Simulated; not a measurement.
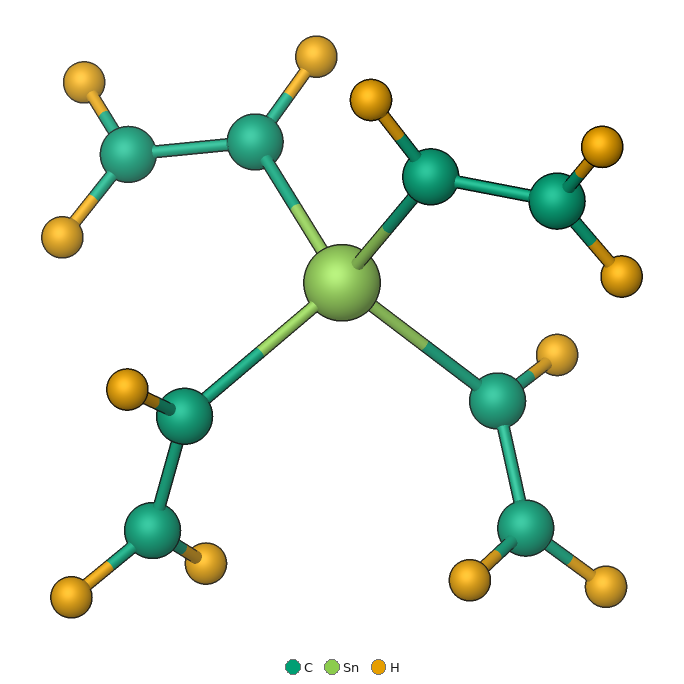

The structure as it stands in the input.

The calculation was set up as follows.

```yaml
crystal:
  periodic: [false, false, false]
  atoms:
    - {symbol: C, position_ang: [1.699978, -1.769667, -2.063030]}
    - {symbol: C, position_ang: [1.593107, -1.601217, -0.749979]}
    - {symbol: Sn, position_ang: [0.383957, -0.067742, 0.102268]}
    - {symbol: C, position_ang: [-0.300236, 1.184088, -1.480414]}
    - {symbol: C, position_ang: [-1.416788, 0.944643, -2.159360]}
    - {symbol: C, position_ang: [-1.310080, -0.892930, 1.096991]}
    - {symbol: C, position_ang: [-2.473860, -0.258757, 1.188259]}
    - {symbol: C, position_ang: [1.505794, 1.046150, 1.530596]}
    - {symbol: C, position_ang: [1.053418, 1.281491, 2.756930]}
    - {symbol: H, position_ang: [1.173837, -1.133104, -2.770220]}
    - {symbol: H, position_ang: [2.317872, -2.553564, -2.496063]}
    - {symbol: H, position_ang: [2.145118, -2.268225, -0.090284]}
    - {symbol: H, position_ang: [0.293355, 2.055739, -1.749354]}
    - {symbol: H, position_ang: [-1.748392, 1.591162, -2.969378]}
    - {symbol: H, position_ang: [-2.058534, 0.095541, -1.939091]}
    - {symbol: H, position_ang: [-1.217221, -1.875258, 1.556248]}
    - {symbol: H, position_ang: [-2.635730, 0.721692, 0.747981]}
    - {symbol: H, position_ang: [-3.327229, -0.692396, 1.705747]}
    - {symbol: H, position_ang: [2.483594, 1.433684, 1.250475]}
    - {symbol: H, position_ang: [0.085406, 0.918486, 3.093492]}
    - {symbol: H, position_ang: [1.627834, 1.850786, 3.484783]}
basis:
  gaussian: {orbitals: def2-SVP}
hamiltonian: {xc: {name: revPBE}}
md: {timestep: 1 fs, n_steps: 30, ensemble: nvt_langevin, temperature: 1500, initial_velocities: maxwell_boltzmann, friction: 0.01, seed: 639}
```

It was started with:

```sh
dft run in.yaml --threads 4 --pin off --events-out ev --progress --plain --max-ram 66560MiB --backend cuda --devices 0, --max-vram 37GiB
```

Result (its end):

```
mean field -14310.16463375 eV, -525.8888505124 hartree, gradient 1.2e-5 eV, S^2 0.000000; 0 other end points of the search recorded, 0 dependent functions left out
the calculation of the forces begins
reference -14310.16469642 eV, -525.8888528154 hartree; 41, 41 occupied and 157, 157 virtual orbitals, 2251 factors
2251 factors; their error is unknown
mean field -14310.16463375 eV, -525.8888505124 hartree, gradient 2.2e-5 eV, S^2 0.000000; 1 other end points of the search recorded, 0 dependent functions left out
the calculation of the forces begins
reference -14310.16469642 eV, -525.8888528154 hartree; 41, 41 occupied and 157, 157 virtual orbitals, 2251 factors
md step    30: t =    30.00 fs  T =  1118.7 K  F+E_penalty+E_count = -14310.16463375 eV  E_kin = 3.036666 eV  (35 SCF iters)
Total energy: -14310.16469642 eV, -525.8888528154 hartree
Atom 0 at     1.608128    -2.061649    -2.035740 Å, force    -0.430647    -3.224541     0.178904 eV/Å
Atom 1 at     1.562775    -1.721892    -0.682171 Å, force    -0.659124     0.448384    -3.481562 eV/Å
Atom 2 at     0.405231    -0.071947     0.137047 Å, force    -1.582860     0.860664     0.660324 eV/Å
Atom 3 at    -0.470401     1.151126    -1.547463 Å, force     0.423284    -1.390088    -0.962946 eV/Å
Atom 4 at    -1.185590     0.421740    -2.482962 Å, force     1.422547     5.458831    -2.372222 eV/Å
Atom 5 at    -1.520614    -0.812148     1.134761 Å, force    -0.172566     2.001147     0.465427 eV/Å
Atom 6 at    -2.594867    -0.087139     1.605678 Å, force     0.412053    -0.942920    -2.080059 eV/Å
Atom 7 at     1.461013     1.024693     1.746259 Å, force     1.889732    -0.288696    -2.083427 eV/Å
Atom 8 at     1.131049     1.062173     3.029638 Å, force    -2.085295     0.781867     1.128151 eV/Å
Atom 9 at     1.089971    -1.669354    -2.994190 Å, force     0.747289     0.244329     1.611500 eV/Å
Atom 10 at     1.952951    -3.270042    -2.275431 Å, force    -0.405448     3.230624     0.548229 eV/Å
Atom 11 at     2.008863    -2.476249    -0.075365 Å, force     0.568369    -0.700125     1.212219 eV/Å
Atom 12 at     0.010710     2.145498    -1.793865 Å, force    -0.687894    -0.632058     0.088392 eV/Å
Atom 13 at    -1.421212     0.919850    -3.619602 Å, force     0.432784    -1.102540     2.876625 eV/Å
Atom 14 at    -1.535484    -0.545395    -2.414476 Å, force    -0.967572    -2.747959     0.605423 eV/Å
Atom 15 at    -1.579925    -1.853573     1.296961 Å, force    -0.005753    -2.032783     0.135581 eV/Å
Atom 16 at    -2.666004     0.960547     1.314452 Å, force    -0.003839     0.741842     0.360194 eV/Å
Atom 17 at    -3.602179    -0.571613     1.749626 Å, force     0.729103     0.087580     0.615364 eV/Å
Atom 18 at     2.521854     1.364549     1.458706 Å, force    -1.040397    -0.405445     0.305890 eV/Å
Atom 19 at     0.043619     0.927100     3.370260 Å, force     1.260919    -0.392859    -0.185159 eV/Å
Atom 20 at     1.807950     1.535362     3.750703 Å, force     0.155315     0.004747     0.373153 eV/Å
Dipole moment:     0.119916    -0.112199    -0.141930 e Å
```

The run converged.

Run time: the calculation behind this (21 atoms in its input) took 56 s of wall time on one NVIDIA H100 GPU, with 4 threads of AMD EPYC 7R13. The host and GPU were shared, so the time is rough. The program was a development build.
